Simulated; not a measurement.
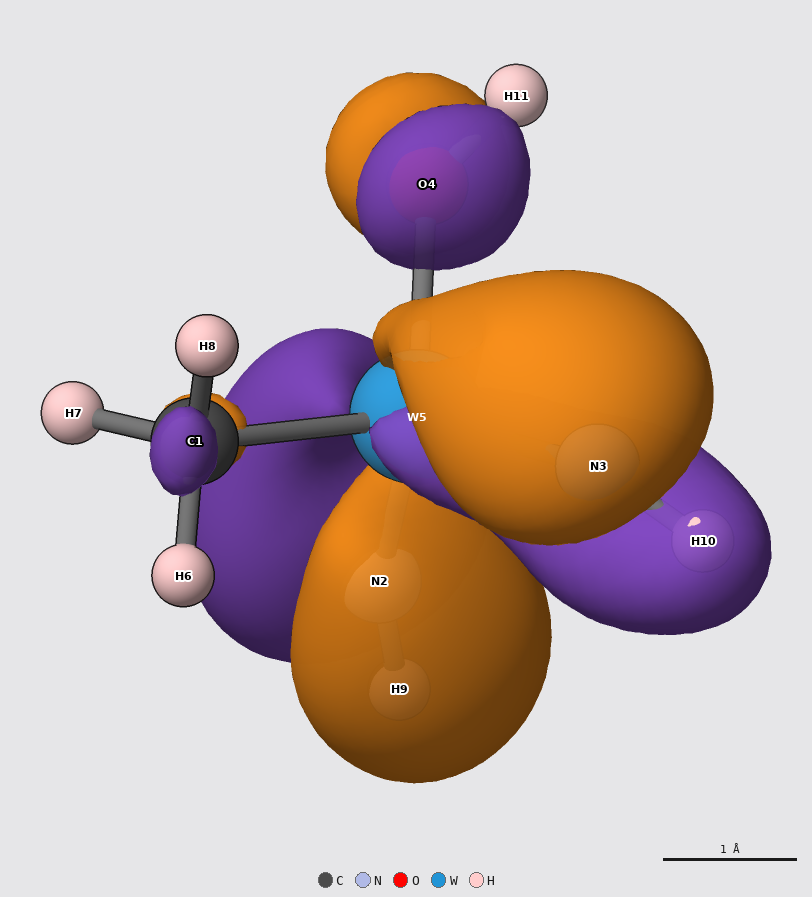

*CH6N2OW (SMILES [CH3][W](=[NH])(=[NH])[OH]). One frontier orbital at ±0.08 Å⁻³ᐟ² (orange and purple are the two phases), seen at a tilt.*

Geometry: PBE0-D4/def2-SVP; core potentials replace the inner electrons of W.

Computed with isolated molecule in a Gaussian basis; Kohn-Sham density functional theory, functional PBE0.

The calculation's input:

```
crystal:
  periodic: [false, false, false]
  atoms:
    - symbol: C
      position_ang: [-1.314889, 0.137813, 0.762523]
    - symbol: "N"
      position_ang: [1.671426, -0.026760, 1.324106]
    - symbol: N
      position_ang: [0.779115, 1.500123, -0.990402]
    - symbol: O
      position_ang: [0.783537, -1.548437, -1.159282]
    - symbol: W
      position_ang: [0.626293, 0.012063, -0.078204]
    - symbol: H
      position_ang: [-1.430200, 1.017824, 1.412445]
    - symbol: H
      position_ang: [-1.506737, -0.765056, 1.366044]
    - symbol: H
      position_ang: [-2.063098, 0.202891, -0.044955]
    - symbol: H
      position_ang: [2.407243, 0.227934, 1.972741]
    - symbol: H
      position_ang: [1.182740, 2.410507, -1.187440]
    - symbol: H
      position_ang: [0.890195, -1.574697, -2.115194]
basis:
  gaussian:
    orbitals: def2-TZVPD
output: {forces: true, orbitals: {seedname: orbitals}}
hamiltonian:
  xc: pbe0
```

Run with:

```sh
dft run input.yaml --threads 2 --pin off --max-ram 5220MiB --events-out events.jsonl --progress --plain --runs-dir runs
```

**Which orbital is it: HOMO or LUMO?**

The HOMO, at −7.53 eV. By Hirshfeld shares it lies mainly on N2 (about 45 %), N3 (about 25 %), W5 (about 15 %) and O4 (about 5 %); largely a combination of lone pairs on N2, N3 and O4.

The run behind this (11 atoms in its input) took 11 s on 2 threads of Arm Neoverse V1. The host was shared, and the program was a development build.
